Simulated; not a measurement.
# One shape, several levels: triplet CH2ClNSe

Wanted: a comparison of 6 runs (U-wB97M-V/def2-SVP, UB3LYP/6-31G*, UBLYP/def2-SVP, UCAM-B3LYP/def2-SVP, UHSE06/def2-SVP, UCCSD(T)/def2-SVP) of triplet CH2ClNSe. 

The calculation is run with an electronic-structure code.

120 further runs of the same task are left out: 120 set aside as unsound or not needed. Runs told in other sessions of the task aren't counted.

## (1) The molecule

CH2ClNSe has 6 atoms, charge 0, and is taken as a triplet. SMILES of the parent species: `NC(Cl)=[Se]`. The shape is that of a PBE0-D4/def2-TZVP optimisation. That shape belongs to the parent species and isn't relaxed for this state.

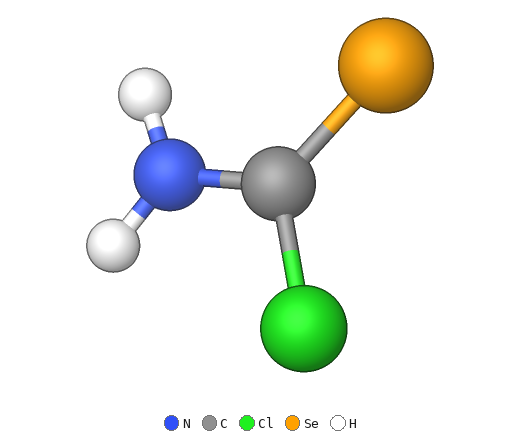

Viewed from a chosen angle; nitrogen blue, carbon grey, chlorine green, selenium orange, hydrogen white.

## (2) The energy at U-wB97M-V/def2-SVP (run 1)

File job.yaml:

```yaml
basis:
  gaussian:
    orbitals: def2-SVP
crystal:
  periodic: [false, false, false]
  atoms:
    - {symbol: "N", position_ang: [-0.536000, 0.516800, 0.164200]}
    - {symbol: C, position_ang: [0.388900, -0.379500, -0.171400]}
    - {symbol: Cl, position_ang: [1.079300, -1.129200, 1.235900]}
    - {symbol: Se, position_ang: [0.883700, -0.787400, -1.828700]}
    - {symbol: H, position_ang: [-0.768000, 0.699100, 1.126000]}
    - {symbol: H, position_ang: [-1.005800, 1.016200, -0.572200]}
magnetization:
  spin_polarized: true
  initial_magnetization: 2
hamiltonian:
  xc: {name: wB97M-V}
accuracy: high
output: {orbitals: {seedname: orbitals}}
```

Started as:

```console
dft run job.yaml --threads 1 --pin off --max-ram 2610MiB --events-out events.jsonl --progress --plain --runs-dir runs
```

Standard output:

```text
Warning: RAYON_NUM_THREADS=1 ignored (pool sized by the plan → 1); use --threads N
Functional definition: wB97M-V
  name "wB97M-V"
  parameter omega = 0.3/bohr
  parameter cx = 0.15
  parameter cx01 = 1.007
  parameter cx10 = 0.259
  parameter css00 = 0.443
  parameter css04 = -1.437
  parameter css10 = -4.535
  parameter css20 = -3.390
  parameter css43 = 4.278
  parameter cos00 = 1.000
  parameter cos10 = 1.358
  parameter cos20 = 2.924
  parameter cos21 = -8.812
  parameter cos60 = -1.390
  parameter cos61 = 9.142
  parameter b = 6.0
  parameter c = 0.01
  gx(w, u) = 1 - cx + cx01*u + cx10*w
  gss(w, u) = css00 + css04*u^4 + css10*w + css20*w^2 + css43*w^4*u^3
  gos(w, u) = cos00 + cos10*w + (cos20 + cos21*u)*w^2 + (cos60 + cos61*u)*w^6
  exchange = spin_sum(e_x_unif_sr(omega)*gx(b97_w, b97_u_x)) + cx*exact_x_sr(omega) + exact_x_lr(omega)
  correlation = spin_sum(e_c_pw_mod_same_spin*gss(b97_w, b97_u_same))
      + integral(e_c_pw_mod_opposite_spin*gos(b97_w_opposite, b97_u_opposite)) + vv10(b, c)
1816 factors; integrals over basis functions are off by at most 9.1e-9 eV
312 factors; integrals over basis functions are off by at most 2.1e-9 eV
mean field evaluation 1: about -80406.9290 eV, gradient 2.5e1 eV
mean field evaluation 2: about -80407.5676 eV, gradient 2.3e1 eV
mean field evaluation 4: about -80409.5602 eV, gradient 6.9e-1 eV
mean field evaluation 8: about -80409.6842 eV, gradient 5.0e-2 eV
mean field evaluation 16: about -80409.6843 eV, gradient 4.3e-4 eV
mean field evaluation 32: about -80409.6843 eV, gradient 2.4e-7 eV
mean field -80409.68434886 eV, -2955.0013961789 hartree, gradient 2.4e-8 eV, S^2 2.004669; 2 other end points of the search recorded, 0 dependent functions left out
reference -80409.68435199 eV, -2955.0013962941 hartree; 34, 32 occupied and 54, 56 virtual orbitals, 1816 factors
Total energy: -80409.68435199 eV, -2955.0013962941 hartree
```

Wall time 91 s (1 thread of AMD EPYC 9R45 (Zen 5), shared host); peak memory 1.1 GiB.

## (3) A single-point energy at UB3LYP/6-31G(d) (Cartesian functions) (run 2)

File job.yaml:

```yaml
crystal:
  periodic: [false, false, false]
  atoms:
    - {symbol: N, position_ang: [-0.536000, 0.516800, 0.164200]}
    - {symbol: C, position_ang: [0.388900, -0.379500, -0.171400]}
    - {symbol: Cl, position_ang: [1.079300, -1.129200, 1.235900]}
    - {symbol: Se, position_ang: [0.883700, -0.787400, -1.828700]}
    - {symbol: H, position_ang: [-0.768000, 0.699100, 1.126000]}
    - {symbol: H, position_ang: [-1.005800, 1.016200, -0.572200]}
basis:
  gaussian:
    orbitals: "6-31G*"
magnetization:
  spin_polarized: true
  initial_magnetization: 2
hamiltonian:
  xc: {name: B3LYP}
accuracy: high
output: {orbitals: {seedname: orbitals}}
```

Started as:

```console
dft run job.yaml --threads 1 --pin off --max-ram 2610MiB --events-out events.jsonl --progress --plain --runs-dir runs
```

Standard output:

```text
Warning: RAYON_NUM_THREADS=1 ignored (pool sized by the plan → 1); use --threads N
Functional definition: B3LYP
  name "B3LYP"
  parameter a0 = 0.2
  parameter ax = 0.72
  parameter ac = 0.81
  exchange = (1 - a0 - ax)*slater_x + ax*b88_x + a0*exact_x
  correlation = (1 - ac)*vwn_rpa_c + ac*lyp_c
1775 factors; integrals over basis functions are off by at most 3.8e-9 eV
mean field evaluation 1: about -80416.1106 eV, gradient 3.6e1 eV
mean field evaluation 2: about -80397.7700 eV, gradient 6.6e1 eV
mean field evaluation 4: about -80421.2517 eV, gradient 4.2e0 eV
mean field evaluation 8: about -80421.3887 eV, gradient 2.0e-1 eV
mean field evaluation 16: about -80421.3889 eV, gradient 5.3e-4 eV
mean field evaluation 32: about -80421.4033 eV, gradient 1.5e-4 eV
mean field -80421.40331700 eV, -2955.4320603149 hartree, gradient 6.6e-8 eV, S^2 2.005397; 3 other end points of the search recorded, 0 dependent functions left out
reference -80421.40335076 eV, -2955.4320615555 hartree; 34, 32 occupied and 54, 56 virtual orbitals, 1775 factors
Total energy: -80421.40335076 eV, -2955.4320615555 hartree
```

Wall time 13 s (1 thread of AMD EPYC 9R45 (Zen 5), shared host); peak memory 0.5 GiB.

Runs 3 to 4 aren't shown in full; the table further down has their settings and results.

## (4) A single-point energy at UHSE06/def2-SVP (run 5)

job.yaml, as its differences from that of step 3:

```diff
@@ -11,3 +11,4 @@
   gaussian:
-    orbitals: "6-31G*"
+    orbitals: def2-SVP
+accuracy: high
 magnetization:
@@ -16,4 +17,3 @@
 hamiltonian:
-  xc: {name: B3LYP}
-accuracy: high
+  xc: {name: HSE06}
 output: {orbitals: {seedname: orbitals}}
```

Started as:

```console
dft run job.yaml --threads 1 --pin off --max-ram 2610MiB --events-out events.jsonl --progress --plain --runs-dir runs
```

Standard output, shortened:

```text
Warning: RAYON_NUM_THREADS=1 ignored (pool sized by the plan → 1); use --threads N
Functional definition: HSE06
  name "HSE06"
[...]
1816 factors; integrals over basis functions are off by at most 9.1e-9 eV
87 factors; integrals over basis functions are off by at most 1.9e-9 eV
[...]
mean field -80399.93335427 eV, -2954.6430537372 hartree, gradient 1.4e-8 eV, S^2 2.006493; 3 other end points of the search recorded, 0 dependent functions left out
reference -80399.93335677 eV, -2954.6430538292 hartree; 34, 32 occupied and 54, 56 virtual orbitals, 1816 factors
Total energy: -80399.93335677 eV, -2954.6430538292 hartree
```

It took 14 s on 1 thread of AMD EPYC 9R45 (Zen 5), shared host; peak memory 0.53 GiB.

## (5) The energy at UCCSD(T)/def2-SVP (run 6)

job.yaml, as its differences from that of step 4:

```diff
@@ -12,3 +12,2 @@
     orbitals: def2-SVP
-accuracy: high
 magnetization:
@@ -16,4 +15,7 @@
   initial_magnetization: 2
-hamiltonian:
-  xc: {name: HSE06}
-output: {orbitals: {seedname: orbitals}}
+correlation:
+  method: ccsd_t
+  frozen_orbitals: {C: 1, Cl: 5, H: 0, "N": 1, Se: 9}
+accuracy: high
+scf:
+  omitted_lower_state_checks: [cluster_reference, increment]
```

Started as:

```console
dft run job.yaml --threads 1 --pin off --max-ram 2610MiB --events-out events.jsonl --progress --plain --runs-dir runs
```

Standard output:

```text
Warning: RAYON_NUM_THREADS=1 ignored (pool sized by the plan → 1); use --threads N
[... 13 lines left out ...]
16 core orbitals not correlated: weight in the atoms' cores, before any rotation towards them, 1.000 or more for the frozen orbitals, at most 0.000 for the correlated occupied ones
[... 32 lines left out ...]
Total energy: -80352.27234390 eV, -2952.8915439121 hartree
Checks for a lower state left out: cluster_reference, increment
```

It took 32 s on 1 thread of AMD EPYC 9R45 (Zen 5), shared host; peak memory 0.88 GiB.

## (6) Overview of the runs

```
run                                level  Cartesian functions  frozen core orbitals   energy (Eh)  HOMO energy (eV)   ⟨S²⟩  wall time
  1                   U-wB97M-V/def2-SVP                   no                     –  -2955.001396             -5.31  2.005       91 s
  2  UB3LYP/6-31G* (Cartesian functions)                  yes                     –  -2955.432062             -3.31  2.005       13 s
  3                       UBLYP/def2-SVP                   no                     –  -2955.185651             -1.84  2.003        9 s
  4                  UCAM-B3LYP/def2-SVP                   no                     –  -2955.279967             -4.57  2.006       13 s
  5                      UHSE06/def2-SVP                   no                     –  -2954.643054             -3.02  2.006       14 s
  6                    UCCSD(T)/def2-SVP                   no                    16  -2952.891544                 –  2.027       32 s
```

## (7) Summary of results

| quantity | value |
| --- | --- |
| run 6: total energy | -2952.89154 Eh |
| run 6: correlation energy (16 core orbitals frozen) | -674.8 mEh |
| run 6: (T) correction | -17.68 mEh |
| run 6: ⟨S²⟩ of the reference determinant | 2.027 |
| run 6: T1 diagnostic | 0.013 |

In words: Totals of different functionals can't be ranked against each other. All runs together took 2.9 min, the longest 91 s.
